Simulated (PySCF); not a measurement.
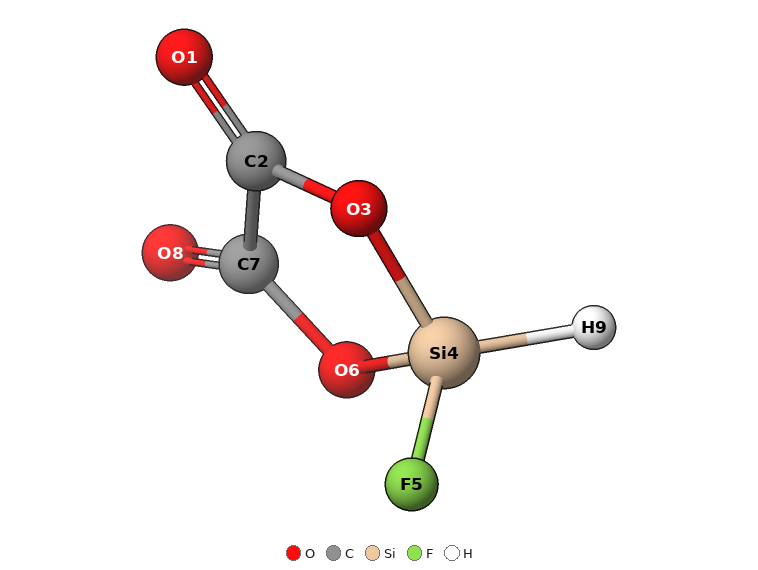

The computed structure is the end point of a GFN2-xTB optimisation. No frequency run is at hand to confirm it as a minimum. Properties computed with B3LYP/pcJ-1 indirect spin-spin coupling, non-relativistic, gas phase (PySCF 2.14.0). Isotopes: 13C, 19F, 1H, 17O, 29Si.

Give the spin–spin coupling constants of these pairs, with the number of bonds between them: O1/C2, C2/O3, O1/O3, C2/O6, F5/O6, O1/O8, Si4/O8, F5/C7.

```csv
pair,bonds apart,J (Hz)
"O1, C2",1,22.9
"C2, O3",1,30.0
"O1, O3",2,−2.4
"C2, O6",2,−10.1
"F5, O6",2,4.0
"O1, O8",3,4.7
"Si4, O8",3,0.5
"F5, C7",3,−2.4
```

Density functionals are unreliable for couplings to fluorine, so those rows may be far off.

The geometry is semi-empirical. Around Si such bond lengths and angles can be off by a tenth of an ångström or more and by several degrees, and values that hang on the shape move with them.

Time and hardware: the B3LYP/pcJ-1 indirect spin-spin coupling run behind this (9 atoms in its input) took 2.2 min of wall time on one thread (processor not recorded).
